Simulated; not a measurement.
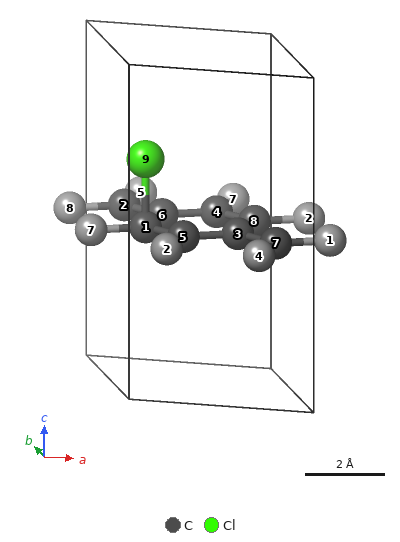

The structure as given in the input (ball-and-stick view of the cell of the calculation, with the vacuum cut short, seen slightly off an axis; neighbours outside the cell are drawn fainter; atoms are numbered from 1 in the order of the input). Near neighbours in the crystal (not all of them lie inside the picture): C has 3 C at 1.42 Å and 1 Cl at 1.78 Å; C has 3 C at 1.42 Å; Cl has 1 C at 1.78 Å.

# Geometry relaxation of C₈Cl (part 1 of 3)

System: C₈Cl (slab, 9 atoms in the cell).
Method: DFT PBE+D3(BJ), scalar-relativistic, plane waves, PAW, PAW set soft_1, spin-polarised.

The input holds or restrains some coordinates. Figures and captions count atoms from 1; the log counts them from 0 in places.

**Input file**
```yaml
crystal:
  lattice:
    - [4.9314011751, 0.0, 0.0]
    - [-2.4657005876, 4.2707186939, 0.0]
    - [0.0, 0.0, 15.5]
  atoms:
    - { symbol: C, position: [0.1666666667, 0.3333333333, 0.2580645161] }
    - { symbol: C, position: [0.1666666667, 0.8333333333, 0.2580645161] }
    - { symbol: C, position: [0.6666666667, 0.3333333333, 0.2580645161] }
    - { symbol: C, position: [0.6666666667, 0.8333333333, 0.2580645161] }
    - { symbol: C, position: [0.3333333333, 0.1666666667, 0.2580645161] }
    - { symbol: C, position: [0.3333333333, 0.6666666667, 0.2580645161] }
    - { symbol: C, position: [0.8333333333, 0.1666666667, 0.2580645161] }
    - { symbol: C, position: [0.8333333333, 0.6666666667, 0.2580645161] }
    - { symbol: Cl, position: [0.1666666667, 0.3333333333, 0.3729032258], spin: 1.0 }
basis:
  ecutwfc: 420
kpoints:
  mp_grid: { grid: [6, 6, 1] }
hamiltonian:
  xc: pbe
  pseudopotentials: { kind: paw, paw: { folder: soft_1 } }
  dispersion: d3bj
scf:
  occupations: { method: gaussian, width: 0.1 }
output:
  forces: true
  eigenvalues: true
  populations: true
magnetization:
  spin_polarized: true
relax:
  adjacent_minimum: "off"
  f_tol: 0.025
  max_steps: 16
  constraints: [{ sites: [0, 1, 2, 3, 4, 5, 6, 7] }, { sites: [8], fix: xy }]
efield:
  axis: 3
  dipole_correction: true
  ramp_width: 0.04
```

Machine: 1 thread of Arm Neoverse V1, 24 GiB of memory available, shared host.

Run as:
```bash
dft run input.yaml --threads 1 --pin off --max-ram 3072MiB --backend cpu --events-out ev --progress --plain --runs-dir out
```

**The program's output**
```
Engine: dft, aarch64-unknown-linux-gnu
Pseudopotentials: kind: paw
Pseudopotential: C, paw, valence charge 4, recommended cutoff 420 eV (normal), [file]
Pseudopotential: Cl, paw, valence charge 7, recommended cutoff 420 eV (normal), [file]
Functional definition: PBE
  parameter kappa = 0.804
  parameter beta = 0.06672455060314922
  exchange = pbe_x(kappa = kappa, mu = beta*pi^2/3)
  correlation = pbe_c(beta = beta)
Crystal: 9 atoms, lattice volume = 326.440 Å³
Basis set: ecut = 420 eV, 6429 PW (Γ), exchange–correlation on 72×72×216 points (8 copies of the dense FFT grid, shifted against one another)
Bands: 29, of which v1, the nominal top of the filled ones, is band 20 counted from 1 (19 counted from 0)
Symmetry: 6 space group operations
k-points: 7 of 36 (time reversal used)
Non-local potential: C, projectors of the file, l = 0: 2, l = 1: 2, l = 2: 1
Non-local potential: Cl, projectors of the file, l = 0: 2, l = 1: 2, l = 2: 1
PAW form: soft (Blöchl's): semilocal exchange-correlation on the pseudo side does not see the compensation charge
PAW one-centre angular grid: C, 110 points (default); XC on 64 Gauss nodes
PAW one-centre angular grid: Cl, 110 points (default); XC on 64 Gauss nodes
Initial density: superposition of atomic densities (neutral atoms: chi_scale 0, normalization atom)
Starting moments: Σ|m| = 1 μB on 1 of 9 sites
Initial wavefunctions: pseudopotential atomic-orbital guess
Functional: x = pbe(κ = 0.804, μ = 0.2195149727645171), c = pbe(β = 0.06672455060314922)
SCF iter   1: F=—  HF=-3089.580292 eV  |F-HF|=—  |Δ(HF+E_count)|=         —  Δρ=3.33e-2 (↑3.33e-2 ↓3.05e-2)  dr2=1.56e1  dr2_m=1.25e-1  M=0.671 μB ∫|m|=0.746 μB  β_m=0.30  ethr=3.10e-3  p=-0.000 e·Å  D=-2.41e-7 V/Å  ΔV_dip=0.00 eV  dr2_dipole=3.33e-1  V_vac-E_F(+/−)=7.34/7.34 eV  ⟨swp⟩=9.4  Hψ=2739  notcnv=0  defer=12
efield: sawtooth ramp at fractional position 0.7955 (placed from the atoms, in the widest stretch of the axis that holds none; the zero of the levels goes with the place), width 0.0400; the density the first Hamiltonian is built on has a dipole p = -0.000 e·Å; the dipole correction subtracts the counter field D = -2.41e-7 V/Å, which shifts the + side's vacuum level by +0.00 eV against the − side's; the planar-averaged density in the ramp window peaks in size at 3.7e-7 e/Å³
preconditioner: auto → Resta (q_TF=auto, 1.915 Å⁻¹)  ε∞=1.7  [insulator: Δε(μ)=0.205 eV  Ē_g=15.508 eV  σ=0.100 eV  W_gap=0.54  n_scr=50 (ndim 8)  ℏωp=12.8 eV  f_vac=0.669  D(μ)=3.65/eV (n_scr^D=6)  ε∞_Penn≈1.7  vacuum switching on, ρ_ref=1.7e-2 e/Å³]
spin=Collinear: Resta preconditioning applied to the charge; magnetization (m = ρ↑ − ρ↓) channel mixes plain (no charge-response kernel on spin).
SCF iter   2: F=—  HF=-3086.109623 eV  |F-HF|=—  |Δ(HF+E_count)|=    3.47e0  Δρ=2.16e-2 (↑2.01e-2 ↓2.16e-2)  dr2=4.23e0  dr2_m=1.26e-1  M=0.857 μB ∫|m|=0.912 μB  β_m=0.30  ethr=3.10e-3  p=0.213 e·Å  D=1.18e-1 V/Å  ΔV_dip=-1.83 eV  dr2_dipole=1.36e-1  V_vac-E_F(+/−)=5.08/6.91 eV  ⟨swp⟩=4.1  Hψ=965  notcnv=0  defer=61  κ⁻¹=1.0e0(r=1)
SCF iter   3: F=—  HF=-3085.078863 eV  |F-HF|=—  |Δ(HF+E_count)|=    1.03e0  Δρ=1.34e-2 (↑1.27e-2 ↓1.34e-2)  dr2=1.41e0  dr2_m=7.10e-2  M=0.909 μB ∫|m|=0.997 μB  β_m=0.30  ethr=3.10e-3  p=0.058 e·Å  D=3.19e-2 V/Å  ΔV_dip=-0.49 eV  dr2_dipole=9.39e-3  V_vac-E_F(+/−)=5.05/5.55 eV  ⟨swp⟩=3.4  Hψ=862  notcnv=0  defer=58  κ⁻¹=1.0e-1(r=2)
SCF iter   4: F=—  HF=-3084.622408 eV  |F-HF|=—  |Δ(HF+E_count)|=   4.56e-1  Δρ=4.86e-3 (↑4.39e-3 ↓4.86e-3)  dr2=5.88e-2  dr2_m=4.02e-2  M=0.939 μB ∫|m|=1.051 μB  β_m=0.30  ethr=3.10e-3  p=-0.064 e·Å  D=-3.53e-2 V/Å  ΔV_dip=0.55 eV  dr2_dipole=1.43e-3  V_vac-E_F(+/−)=4.66/4.11 eV  ⟨swp⟩=4.1  Hψ=1004  notcnv=0  defer=47  κ⁻¹=1.7e-3(r=3)
SCF iter   5: F=—  HF=-3084.643548 eV  |F-HF|=—  |Δ(HF+E_count)|=   2.11e-2  Δρ=3.39e-3 (↑2.87e-3 ↓3.39e-3)  dr2=1.35e-2  dr2_m=2.60e-2  M=0.962 μB ∫|m|=1.103 μB  β_m=0.30  ethr=1.51e-4  p=-0.048 e·Å  D=-2.66e-2 V/Å  ΔV_dip=0.41 eV  dr2_dipole=1.82e-3  V_vac-E_F(+/−)=4.58/4.17 eV  ⟨swp⟩=2.7  Hψ=784  notcnv=0  defer=42  κ⁻¹=1.2e-4(r=4)
SCF iter   6: F=—  HF=-3084.656521 eV  |F-HF|=—  |Δ(HF+E_count)|=   1.30e-2  Δρ=2.37e-3 (↑2.37e-3 ↓2.35e-3)  dr2=1.55e-3  dr2_m=1.60e-2  M=0.971 μB ∫|m|=1.141 μB  β_m=0.30  ethr=3.46e-5  p=-0.068 e·Å  D=-3.77e-2 V/Å  ΔV_dip=0.58 eV  dr2_dipole=3.76e-5  V_vac-E_F(+/−)=4.72/4.14 eV  ⟨swp⟩=2.7  Hψ=649  notcnv=0  defer=42  κ⁻¹=8.3e-5(r=5)
SCF iter   7: F=—  HF=-3084.665759 eV  |F-HF|=—  |Δ(HF+E_count)|=   9.24e-3  Δρ=1.89e-3 (↑1.89e-3 ↓1.82e-3)  dr2=2.61e-4  dr2_m=1.03e-2  M=0.981 μB ∫|m|=1.175 μB  β_m=1.20  ethr=3.98e-6  p=-0.070 e·Å  D=-3.91e-2 V/Å  ΔV_dip=0.61 eV  dr2_dipole=3.46e-5  V_vac-E_F(+/−)=4.74/4.13 eV  ⟨swp⟩=2.0  Hψ=685  notcnv=0  defer=42
Mixer restart at iter 7: flushing history
spin-set hold released at iteration 7 (site moments contracting): the magnetisation degrees of freedom join the quasi-Newton model from the next iteration; the mixer history was flushed
SCF iter   8: F=—  HF=-3084.680058 eV  |F-HF|=—  |Δ(HF+E_count)|=   1.43e-2  Δρ=5.33e-4 (↑4.96e-4 ↓5.33e-4)  dr2=1.90e-4  dr2_m=7.59e-4  M=0.997 μB ∫|m|=1.278 μB  β_m=1.20  ethr=6.70e-7  p=-0.068 e·Å  D=-3.78e-2 V/Å  ΔV_dip=0.59 eV  dr2_dipole=7.10e-6  V_vac-E_F(+/−)=4.73/4.14 eV  ⟨swp⟩=3.0  Hψ=912  notcnv=0  defer=42  κ⁻¹=1.0e0(r=1)
density mixer auto → broyden: gapped, with many states about μ (density of states about μ 0.46 of a free-electron gas's, 50 screened modes)
SCF iter   9: F=—  HF=-3084.681383 eV  |F-HF|=—  |Δ(HF+E_count)|=   1.33e-3  Δρ=1.69e-4 (↑1.54e-4 ↓1.69e-4)  dr2=5.55e-5  dr2_m=6.15e-5  M=0.998 μB ∫|m|=1.323 μB  β_m=1.20  ethr=4.88e-7  p=-0.069 e·Å  D=-3.84e-2 V/Å  ΔV_dip=0.59 eV  dr2_dipole=9.60e-8  V_vac-E_F(+/−)=4.73/4.13 eV  ⟨swp⟩=3.6  Hψ=893  notcnv=0  defer=42  κ⁻¹=6.0e-2(r=2)
SCF iter  10: F=—  HF=-3084.681914 eV  |F-HF|=—  |Δ(HF+E_count)|=   5.31e-4  Δρ=4.92e-5 (↑4.92e-5 ↓4.87e-5)  dr2=1.97e-5  dr2_m=3.43e-7  M=0.999 μB ∫|m|=1.340 μB  β_m=1.20  ethr=1.42e-7  p=-0.069 e·Å  D=-3.83e-2 V/Å  ΔV_dip=0.59 eV  dr2_dipole=1.37e-11  V_vac-E_F(+/−)=4.73/4.13 eV  ⟨swp⟩=2.0  Hψ=644  notcnv=0  defer=42  κ⁻¹=2.3e-3(r=3)
SCF iter  11: F=—  HF=-3084.682232 eV  |F-HF|=—  |Δ(HF+E_count)|=   3.18e-4  Δρ=2.69e-5 (↑2.64e-5 ↓2.69e-5)  dr2=5.84e-6  dr2_m=3.14e-8  M=0.999 μB ∫|m|=1.343 μB  β_m=1.20  ethr=4.01e-8  p=-0.069 e·Å  D=-3.83e-2 V/Å  ΔV_dip=0.59 eV  dr2_dipole=9.48e-9  V_vac-E_F(+/−)=4.72/4.13 eV  ⟨swp⟩=18.6  Hψ=2913  notcnv=0  κ⁻¹=3.3e-4(r=4)
SCF iter  12: F=—  HF=-3084.682367 eV  |F-HF|=—  |Δ(HF+E_count)|=   1.35e-4  Δρ=6.00e-6 (↑5.90e-6 ↓6.00e-6)  dr2=2.54e-7  dr2_m=1.30e-8  M=0.999 μB ∫|m|=1.344 μB  β_m=1.20  ethr=1.50e-8  p=-0.069 e·Å  D=-3.83e-2 V/Å  ΔV_dip=0.59 eV  dr2_dipole=1.46e-10  V_vac-E_F(+/−)=4.72/4.13 eV  ⟨swp⟩=8.6  Hψ=1890  notcnv=0  κ⁻¹=5.2e-5(r=5)
SCF iter  13: F=-3084.682370 eV  HF=-3084.682370 eV  |F-HF|=2.27e-8  |Δ(HF+E_count)|=   2.20e-6  Δρ=2.94e-6 (↑2.93e-6 ↓2.94e-6)  dr2=5.45e-8  dr2_m=5.38e-10  M=0.999 μB ∫|m|=1.344 μB  ethr=6.52e-10  p=-0.069 e·Å  D=-3.83e-2 V/Å  ΔV_dip=0.59 eV  dr2_dipole=3.89e-10  V_vac-E_F(+/−)=4.72/4.13 eV  ⟨swp⟩=2.9  Hψ=1342  notcnv=0
SCF 1 converged in 13 iterations: F = -3084.682370 eV  dr2 = 5.45e-8
  greatest PAW one-centre occupation: 0.927 electrons in one spin orbital (limit 2), on the Cl atom at site 8 (counted from 0), in its partial waves of l = 0
relax step   1: F+E_penalty+E_count = -3084.68236957 eV  Δ(F+E_penalty+E_count) = +0.000e0 eV  max|allowed force component| = 7.160e0 eV/Å  Δτ_max = 0.0000 Å  (13 SCF iters, dr2 threshold 1.56e-5 eV, accepted)
Initial density: handed on by an earlier stage of this run
Starting moments: Σ|m| = 1 μB on 1 of 9 sites; this step starts from the density that it was given
Initial wavefunctions: those handed on with the density
iter 1 solved again at ethr=3.90e-4 eV; its pass at ethr=3.10e-3 eV (dr2=1.52e-1 eV) is discarded
SCF iter   1: F=—  HF=-3085.440590 eV  |F-HF|=—  |Δ(HF+E_count)|=         —  Δρ=3.10e-3 (↑2.89e-3 ↓3.10e-3)  dr2=1.55e-1  dr2_m=7.90e-3  M=0.996 μB ∫|m|=1.348 μB  β_m=1.20  ethr=3.90e-4  p=-0.069 e·Å  D=-3.83e-2 V/Å  ΔV_dip=0.59 eV  dr2_dipole=2.50e-2  V_vac-E_F(+/−)=4.97/4.37 eV  ⟨swp⟩=1.0  Hψ=1810  notcnv=0  defer=42
efield: sawtooth ramp at fractional position 0.7955 (handed on by an earlier solve), width 0.0400; the density the first Hamiltonian is built on has a dipole p = -0.069 e·Å; the dipole correction subtracts the counter field D = -3.83e-2 V/Å, which shifts the + side's vacuum level by +0.59 eV against the − side's; the planar-averaged density in the ramp window peaks in size at 6.7e-7 e/Å³
preconditioner: auto → Resta (q_TF=auto, 1.915 Å⁻¹)  ε∞=1.8  [insulator: Δε(μ)=0.250 eV  Ē_g=14.040 eV  σ=0.100 eV  W_gap=0.92  n_scr=50 (ndim 8)  ℏωp=12.8 eV  f_vac=0.685  D(μ)=0.15/eV (n_scr^D=0)  ε∞_Penn≈1.8  vacuum switching on, ρ_ref=1.4e-2 e/Å³]
spin=Collinear: Resta preconditioning applied to the charge; magnetization (m = ρ↑ − ρ↓) channel mixes plain (no charge-response kernel on spin).
SCF iter   2: F=—  HF=-3085.415375 eV  |F-HF|=—  |Δ(HF+E_count)|=   2.52e-2  Δρ=1.28e-3 (↑1.18e-3 ↓1.28e-3)  dr2=9.77e-3  dr2_m=2.67e-4  M=0.996 μB ∫|m|=1.328 μB  β_m=1.20  ethr=3.90e-4  p=-0.125 e·Å  D=-6.91e-2 V/Å  ΔV_dip=1.07 eV  dr2_dipole=1.05e-7  V_vac-E_F(+/−)=5.27/4.20 eV  ⟨swp⟩=2.5  Hψ=619  notcnv=0  defer=42  κ⁻¹=1.0e0(r=1)
density mixer auto → broyden: gapped, with many states about μ (density of states about μ 0.45 of a free-electron gas's, 50 screened modes)
SCF iter   3: F=—  HF=-3085.414396 eV  |F-HF|=—  |Δ(HF+E_count)|=   9.80e-4  Δρ=7.96e-4 (↑7.96e-4 ↓7.86e-4)  dr2=3.42e-3  dr2_m=5.73e-6  M=0.996 μB ∫|m|=1.320 μB  β_m=1.20  ethr=2.51e-5  p=-0.125 e·Å  D=-6.93e-2 V/Å  ΔV_dip=1.07 eV  dr2_dipole=1.34e-8  V_vac-E_F(+/−)=5.30/4.22 eV  ⟨swp⟩=2.0  Hψ=684  notcnv=0  defer=42  κ⁻¹=1.3e-2(r=2)
SCF iter   4: F=—  HF=-3085.414181 eV  |F-HF|=—  |Δ(HF+E_count)|=   2.14e-4  Δρ=3.16e-4 (↑2.96e-4 ↓3.16e-4)  dr2=4.81e-4  dr2_m=4.06e-6  M=0.995 μB ∫|m|=1.316 μB  β_m=1.20  ethr=8.78e-6  p=-0.125 e·Å  D=-6.94e-2 V/Å  ΔV_dip=1.08 eV  dr2_dipole=1.25e-7  V_vac-E_F(+/−)=5.31/4.24 eV  ⟨swp⟩=2.5  Hψ=547  notcnv=0  defer=42  κ⁻¹=1.0e-3(r=3)
SCF iter   5: F=—  HF=-3085.414238 eV  |F-HF|=—  |Δ(HF+E_count)|=   5.61e-5  Δρ=1.24e-4 (↑1.24e-4 ↓1.17e-4)  dr2=8.27e-5  dr2_m=8.95e-7  M=0.995 μB ∫|m|=1.317 μB  β_m=1.20  ethr=2.56e-7  p=-0.125 e·Å  D=-6.92e-2 V/Å  ΔV_dip=1.07 eV  dr2_dipole=4.24e-8  V_vac-E_F(+/−)=5.31/4.24 eV  ⟨swp⟩=14.6  Hψ=2654  notcnv=0  κ⁻¹=4.2e-4(r=4)
SCF iter   6: F=-3085.414251 eV  HF=-3085.414251 eV  |F-HF|=5.73e-7  |Δ(HF+E_count)|=   1.31e-5  Δρ=2.60e-5 (↑2.60e-5 ↓2.22e-5)  dr2=3.54e-6  dr2_m=2.09e-7  M=0.995 μB ∫|m|=1.317 μB  ethr=2.12e-7  p=-0.125 e·Å  D=-6.90e-2 V/Å  ΔV_dip=1.07 eV  dr2_dipole=1.62e-8  V_vac-E_F(+/−)=5.31/4.24 eV  ⟨swp⟩=8.6  Hψ=1844  notcnv=0
SCF 2 converged in 6 iterations: F = -3085.414251 eV  dr2 = 3.54e-6
[... from here on the iterations of each SCF are left out, up to the last one ...]
relax step   2: F+E_penalty+E_count = -3085.41425128 eV  Δ(F+E_penalty+E_count) = -7.319e-1 eV  max|allowed force component| = 5.151e0 eV/Å  Δτ_max = 0.1203 Å  (6 SCF iters, dr2 threshold 1.00e-4 eV, accepted)
efield: sawtooth ramp at fractional position 0.7955 (handed on by an earlier solve), width 0.0400; the density the first Hamiltonian is built on has a dipole p = -0.125 e·Å; the dipole correction subtracts the counter field D = -6.90e-2 V/Å, which shifts the + side's vacuum level by +1.07 eV against the − side's; the planar-averaged density in the ramp window peaks in size at 2.5e-7 e/Å³
preconditioner: auto → Resta (q_TF=auto, 1.915 Å⁻¹)  ε∞=1.8  [insulator: Δε(μ)=0.291 eV  Ē_g=13.952 eV  σ=0.100 eV  W_gap=0.80  n_scr=50 (ndim 8)  ℏωp=12.8 eV  f_vac=0.676  D(μ)=1.29/eV (n_scr^D=4)  ε∞_Penn≈1.8  vacuum switching on, ρ_ref=1.4e-2 e/Å³]
spin=Collinear: Resta preconditioning applied to the charge; magnetization (m = ρ↑ − ρ↓) channel mixes plain (no charge-response kernel on spin).
density mixer auto → broyden: gapped, with many states about μ (density of states about μ 0.46 of a free-electron gas's, 50 screened modes)
SCF 3 converged in 7 iterations: F = -3086.194263 eV  dr2 = 3.44e-6
relax step   3: F+E_penalty+E_count = -3086.19426322 eV  Δ(F+E_penalty+E_count) = -7.800e-1 eV  max|allowed force component| = 2.974e0 eV/Å  Δτ_max = 0.1950 Å  (7 SCF iters, dr2 threshold 1.00e-4 eV, accepted)
efield: sawtooth ramp at fractional position 0.7955 (handed on by an earlier solve), width 0.0400; the density the first Hamiltonian is built on has a dipole p = -0.210 e·Å; the dipole correction subtracts the counter field D = -1.16e-1 V/Å, which shifts the + side's vacuum level by +1.80 eV against the − side's; the planar-averaged density in the ramp window peaks in size at 7.3e-7 e/Å³
preconditioner: auto → Resta (q_TF=auto, 1.915 Å⁻¹)  ε∞=1.9  [insulator: Δε(μ)=0.255 eV  Ē_g=13.902 eV  σ=0.100 eV  W_gap=0.83  n_scr=50 (ndim 8)  ℏωp=12.8 eV  f_vac=0.668  D(μ)=1.40/eV (n_scr^D=4)  ε∞_Penn≈1.9  vacuum switching on, ρ_ref=1.4e-2 e/Å³]
spin=Collinear: Resta preconditioning applied to the charge; magnetization (m = ρ↑ − ρ↓) channel mixes plain (no charge-response kernel on spin).
density mixer auto → broyden: gapped, with many states about μ (density of states about μ 0.50 of a free-electron gas's, 50 screened modes)
SCF 4 converged in 7 iterations: F = -3086.609710 eV  dr2 = 3.96e-6
relax step   4: F+E_penalty+E_count = -3086.60971035 eV  Δ(F+E_penalty+E_count) = -4.154e-1 eV  max|allowed force component| = 1.412e0 eV/Å  Δτ_max = 0.1950 Å  (7 SCF iters, dr2 threshold 1.00e-4 eV, accepted)
efield: sawtooth ramp at fractional position 0.7955 (handed on by an earlier solve), width 0.0400; the density the first Hamiltonian is built on has a dipole p = -0.267 e·Å; the dipole correction subtracts the counter field D = -1.48e-1 V/Å, which shifts the + side's vacuum level by +2.29 eV against the − side's; the planar-averaged density in the ramp window peaks in size at 5.2e-7 e/Å³
preconditioner: auto → Resta (q_TF=auto, 1.915 Å⁻¹)  ε∞=1.9  [insulator: Δε(μ)=0.288 eV  Ē_g=13.848 eV  σ=0.100 eV  W_gap=0.86  n_scr=50 (ndim 8)  ℏωp=12.8 eV  f_vac=0.659  D(μ)=1.38/eV (n_scr^D=4)  ε∞_Penn≈1.9  vacuum switching on, ρ_ref=1.4e-2 e/Å³]
spin=Collinear: Resta preconditioning applied to the charge; magnetization (m = ρ↑ − ρ↓) channel mixes plain (no charge-response kernel on spin).
density mixer auto → broyden: gapped, with many states about μ (density of states about μ 0.64 of a free-electron gas's, 50 screened modes)
SCF 5 converged in 7 iterations: F = -3086.795544 eV  dr2 = 8.85e-6
relax step   5: F+E_penalty+E_count = -3086.79554422 eV  Δ(F+E_penalty+E_count) = -1.858e-1 eV  max|allowed force component| = 5.256e-1 eV/Å  Δτ_max = 0.2000 Å  (7 SCF iters, dr2 threshold 1.00e-4 eV, accepted)
efield: sawtooth ramp at fractional position 0.7955 (handed on by an earlier solve), width 0.0400; the density the first Hamiltonian is built on has a dipole p = -0.300 e·Å; the dipole correction subtracts the counter field D = -1.66e-1 V/Å, which shifts the + side's vacuum level by +2.58 eV against the − side's; the planar-averaged density in the ramp window peaks in size at 2.7e-7 e/Å³
preconditioner: auto → Resta (q_TF=auto, 1.915 Å⁻¹)  ε∞=1.9  [insulator: Δε(μ)=0.278 eV  Ē_g=13.802 eV  σ=0.100 eV  W_gap=0.82  n_scr=50 (ndim 8)  ℏωp=12.8 eV  f_vac=0.651  D(μ)=1.39/eV (n_scr^D=4)  ε∞_Penn≈1.9  vacuum switching on, ρ_ref=1.4e-2 e/Å³]
spin=Collinear: Resta preconditioning applied to the charge; magnetization (m = ρ↑ − ρ↓) channel mixes plain (no charge-response kernel on spin).
density mixer auto → broyden: gapped, with many states about μ (density of states about μ 0.86 of a free-electron gas's, 50 screened modes)
SCF 6 converged in 8 iterations: F = -3086.844052 eV  dr2 = 3.48e-6
  greatest PAW one-centre occupation: 0.917 electrons in one spin orbital (limit 2), on the Cl atom at site 8 (counted from 0), in its partial waves of l = 0
relax step   6: F+E_penalty+E_count = -3086.84405237 eV  Δ(F+E_penalty+E_count) = -4.851e-2 eV  max|allowed force component| = 2.076e-2 eV/Å  Δτ_max = 0.2000 Å  (8 SCF iters, dr2 threshold 3.83e-5 eV, accepted)
iter 1 solved again at ethr=8.89e-9 eV; its pass at ethr=3.10e-3 eV (dr2=3.47e-6 eV) is discarded
```

Time and hardware: the PBE+D3(BJ) relaxation behind this (9 atoms in its input) took 94 s of wall time on one thread of Arm Neoverse V1. The machine was shared with other jobs. The program was a development build.
